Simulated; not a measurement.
# Single-point calculation, with input and output: Sn3Mo

- system: Sn3Mo (Pm-3m, 4 atoms in the cell)
- method: DFT PBE, scalar-relativistic, plane waves, PAW, no spin polarisation

The structure was made by swapping elements on the sites of another compound; it need not be a known phase. It belongs to a series of runs on one base structure; here: Cu3Au (L1_2) type (Pm-3m, No. 221).

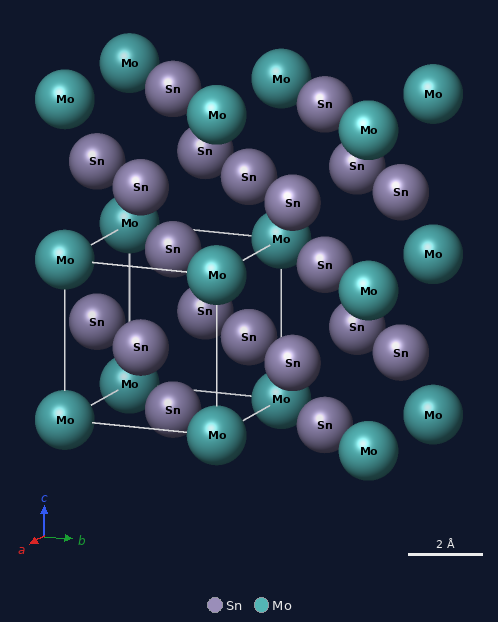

Fig. 1: The structure as given in the input (spheres-only view of the cell of the calculation, repeated 1 × 2 × 2, seen slightly off an axis).

**Input file**
```yaml
crystal:
  lattice:
    - [4.4781577953, 0.0, 0.0]
    - [0.0, 4.4781577953, 0.0]
    - [0.0, 0.0, 4.4781577953]
  atoms:
    - { symbol: Sn, position: [0.0, 0.5, 0.5] }
    - { symbol: Sn, position: [0.5, 0.0, 0.5] }
    - { symbol: Sn, position: [0.5, 0.5, 0.0] }
    - { symbol: Mo, position: [0.0, 0.0, 0.0] }
basis:
  ecutwfc: 420
kpoints:
  mp_grid: { grid: [4, 4, 4] }
hamiltonian:
  xc: pbe
scf:
  occupations: { method: gaussian, width: 0.1 }
  lower_state_search: "off"
output:
  forces: true
  stress: true
  eigenvalues: true
```

Run on 1 thread of Arm Neoverse V2, 24 GiB of memory available, shared host.

Launched with:
```bash
dft run input.yaml --threads 1 --pin off --max-ram 2560MiB --backend cpu --events-out ev --progress --plain --runs-dir out
```

**What the program printed**
```
Engine: dft, aarch64-unknown-linux-gnu
Pseudopotentials: kind: paw
Pseudopotential: Sn, paw, valence charge 14, recommended cutoff 420 eV (normal), Sn.paw
Pseudopotential: Mo, paw, valence charge 14, recommended cutoff 420 eV (normal), Mo.paw
Functional definition: PBE
  parameter kappa = 0.804
  parameter beta = 0.06672455060314922
  exchange = pbe_x(kappa = kappa, mu = beta*pi^2/3)
  correlation = pbe_c(beta = beta)
Crystal: 4 atoms, lattice volume = 89.805 Å³
Basis set: ecut = 420 eV, 1743 PW (Γ), exchange–correlation on 60×60×60 points (8 copies of the dense FFT grid, shifted against one another)
Bands: 34, of which v1, the nominal top of the filled ones, is band 28 counted from 1 (27 counted from 0)
Symmetry: 48 space group operations
Space group: Pm-3m (ITA 221), of the structure as read, at distance tolerance 4.5e-5 Å
k-points: 10 of 64
Non-local potential: Sn, projectors of the file, l = 0: 2, l = 1: 2, l = 2: 2, l = 3: 2
Non-local potential: Mo, projectors of the file, l = 0: 3, l = 1: 2, l = 2: 2, l = 3: 1
PAW form: soft (Blöchl's): semilocal exchange-correlation on the pseudo side does not see the compensation charge
PAW one-centre angular grid: Sn, 590 points (default); XC on 64 Gauss nodes
PAW one-centre angular grid: Mo, 590 points (default); XC on 64 Gauss nodes
Initial density: superposition of atomic densities (neutral atoms: chi_scale 0, normalization atom), corrected by the library's trained network
Initial wavefunctions: pseudopotential atomic-orbital guess
Functional: x = pbe(κ = 0.804, μ = 0.2195149727645171), c = pbe(β = 0.06672455060314922)
SCF iter   1: F=—  HF=-23026.009269 eV  |F-HF|=—  |Δ(HF+E_count)|=         —  Δρ=3.79e-3  dr2=5.22e-3  ethr=1.77e-3  ⟨swp⟩=6.6  Hψ=1403  notcnv=0
preconditioner: auto → Resta (q_TF=auto, 2.522 Å⁻¹)  ε∞=3.5  [insulator: Δε(μ)=0.100 eV  Ē_g=17.006 eV  σ=0.100 eV  W_gap=0.52  n_scr=26 (ndim 8)  ℏωp=27.1 eV  f_vac=0.000  D(μ)=4.02/eV (n_scr^D=32)  ε∞_Penn≈3.5]
SCF iter   2: F=—  HF=-23026.010045 eV  |F-HF|=—  |Δ(HF+E_count)|=   7.76e-4  Δρ=2.14e-3  dr2=1.64e-3  ethr=9.33e-6  ⟨swp⟩=2.0  Hψ=503  notcnv=0
preconditioner: auto → Kerker (q_TF=auto, 2.522 Å⁻¹)  [metal: Δε(μ)=0.092 eV  Ē_g=17.010 eV  σ=0.100 eV  W_gap=0.48  n_scr=26 (ndim 8)  ℏωp=27.1 eV  f_vac=0.000  D(μ)=4.06/eV (n_scr^D=32)]
SCF iter   3: F=—  HF=-23026.010361 eV  |F-HF|=—  |Δ(HF+E_count)|=   3.16e-4  Δρ=1.46e-4  dr2=1.08e-5  ethr=2.93e-6  ⟨swp⟩=1.9  Hψ=442  notcnv=0
SCF iter   4: F=—  HF=-23026.010422 eV  |F-HF|=—  |Δ(HF+E_count)|=   6.04e-5  Δρ=4.42e-5  dr2=1.30e-6  ethr=1.92e-8  ⟨swp⟩=2.0  Hψ=599  notcnv=0
SCF iter   5: F=—  HF=-23026.010422 eV  |F-HF|=—  |Δ(HF+E_count)|=   2.13e-7  Δρ=1.30e-5  dr2=1.23e-7  ethr=2.33e-9  ⟨swp⟩=2.0  Hψ=563  notcnv=0
SCF iter   6: F=-23026.010422 eV  HF=-23026.010422 eV  |F-HF|=3.22e-9  |Δ(HF+E_count)|=   6.94e-9  Δρ=3.12e-6  dr2=9.97e-9  ethr=1.79e-10  ⟨swp⟩=7.3  Hψ=1237  notcnv=0
SCF 1 converged in 6 iterations: F = -23026.010422 eV  dr2 = 9.97e-9
  greatest PAW one-centre occupation: 0.998 electrons in one spin orbital (limit 2), on the Mo atom at site 3 (counted from 0), in its partial waves of l = 0
SCF converged after 6 iterations
Free energy (F): -23026.010422 eV
Harris-Foulkes:  -23026.010422 eV  (|F-HF|=3.22e-9)
Internal energy: -23025.990040 eV  (E = F + TS)
E sigma→0 (E₀):  -23026.000231 eV
Entropy (-TS):   -0.020382 eV (-5.096 meV/atom)
Fermi energy:    13.949721 eV
--- Per-component energies (eV) ---
  E_band       = -271.516786
  E_kinetic    = 1001.306607
  E_local      = -3116.912630  (includes V_loc(G=0)·N_el)
  E_nonlocal   = 49.772748
  E_hartree    = 1762.480747
  E_xc         = -1329.152303
  E_vxc        = -514.840040  (∫ρ·V_xc dr)
  E_paw        = -15614.324833  (= ΣΔE_a)
  E_vpaw       = -1215.801259  (= ΣTr[D̂ρ^β])
  E_aug_tail   = 0.000041  (compensation charges beyond the density's cutoff)
  E_ewald      = -5779.160416
  E_smearing   = -0.020382  (= −TS)
  E_closure    = 0.000000  (closes the sum)
  Σ components = -23026.010422   (vs F -23026.010422, Δ=0.00e0)
--- Forces (eV/Å), atoms counted from 1 ---
  atom   1  Sn     0.00000000     0.00000000    -0.00000000
  atom   2  Sn    -0.00000000    -0.00000000     0.00000000
  atom   3  Sn     0.00000000     0.00000000     0.00000000
  atom   4  Mo    -0.00000000     0.00000000    -0.00000000
  max |Σ_I F_I| component: 1.89e-29 eV/Å
--- Stress (GPa, compression-positive) ---
       -1.519124      -0.000000       0.000000
        0.000000      -1.519124       0.000000
        0.000000      -0.000000      -1.519124
  P = ⅓ Tr σ = -1.5191 GPa (-15.191 kbar)
--- Band table (eV; the first three rows and the last of 10) ---
  k-point 0: bands = ["-46.8885", "-20.9837", "-20.9837", "-20.9837", "-7.9213", "-7.9213", "-7.9213", "-7.9168", "-7.7285", "-7.7285", "-7.6463", "-7.6463", "-7.6297", "-7.6297", "-7.6297", "-7.5170", "-7.5170", "-7.5170", "-7.4905", "2.2614", "8.8926", "8.8926", "10.4790", "10.4790", "10.4790", "13.4026", "13.4026", "13.4026", "14.5600", "14.5600", "14.7540", "16.5069", "16.5069", "16.5069"]
  k-point 1: bands = ["-46.8885", "-20.9866", "-20.9838", "-20.9838", "-7.9148", "-7.8803", "-7.8662", "-7.8662", "-7.7238", "-7.6971", "-7.6753", "-7.6454", "-7.6361", "-7.6305", "-7.6305", "-7.5766", "-7.5766", "-7.5178", "-7.5170", "2.7428", "6.7362", "9.2752", "10.6145", "10.6145", "11.9720", "12.8265", "13.3097", "13.3097", "13.4238", "14.6728", "16.3722", "16.3722", "16.6991", "17.0348"]
  k-point 2: bands = ["-46.8884", "-20.9894", "-20.9839", "-20.9839", "-7.9081", "-7.8253", "-7.7379", "-7.7379", "-7.7284", "-7.7204", "-7.7204", "-7.7135", "-7.6470", "-7.6467", "-7.6428", "-7.6203", "-7.6203", "-7.5616", "-7.5170", "3.7731", "4.8511", "10.0170", "10.7168", "10.7168", "11.3332", "13.3551", "13.4454", "13.5997", "13.5997", "14.6040", "15.0072", "15.2264", "15.2264", "18.1349"]
  k-point 9: bands = ["-46.8882", "-20.9876", "-20.9876", "-20.9876", "-7.8379", "-7.8379", "-7.8379", "-7.7775", "-7.7775", "-7.7775", "-7.7524", "-7.6714", "-7.6714", "-7.6714", "-7.5920", "-7.5920", "-7.5152", "-7.5152", "-7.5152", "6.6032", "6.6032", "6.6032", "8.2119", "9.7731", "9.7731", "9.7731", "13.8195", "13.9900", "13.9900", "14.8331", "14.8331", "14.8331", "20.9868", "20.9868"]
```

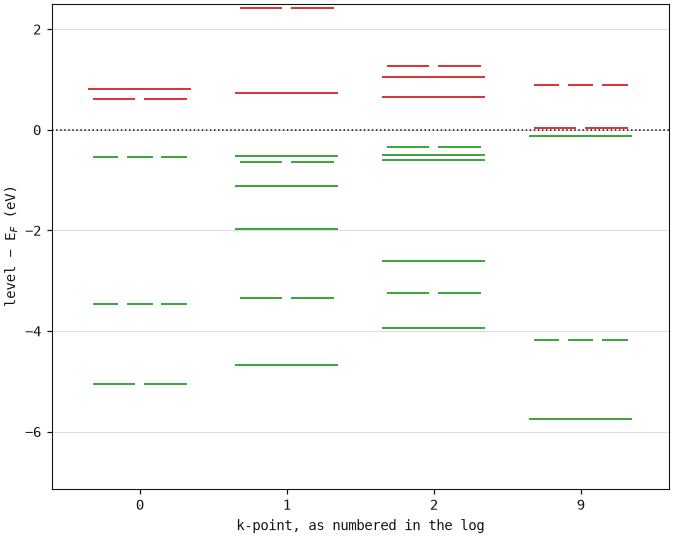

Fig. 2: Kohn–Sham levels near the Fermi level (dotted) at the few k-points that the log prints; levels within 0.02 eV of each other stand side by side. The system is metallic on the full mesh.

**Results in brief**

| quantity | value |
| --- | --- |
| outcome | converged |
| space group (tolerance 0.01 Å) | Pm-3m (221) |
| electrons treated | 56 |
| free energy | −23026.0104 eV |
| Fermi energy | 13.950 eV |
| gap on the k-point mesh | none (metallic) |
| pressure | −1.52 GPa |
| largest force (length of the vector) | under 0.001 eV/Å |
| wall time | 1.8 s |
| peak memory | 0.33 GiB |
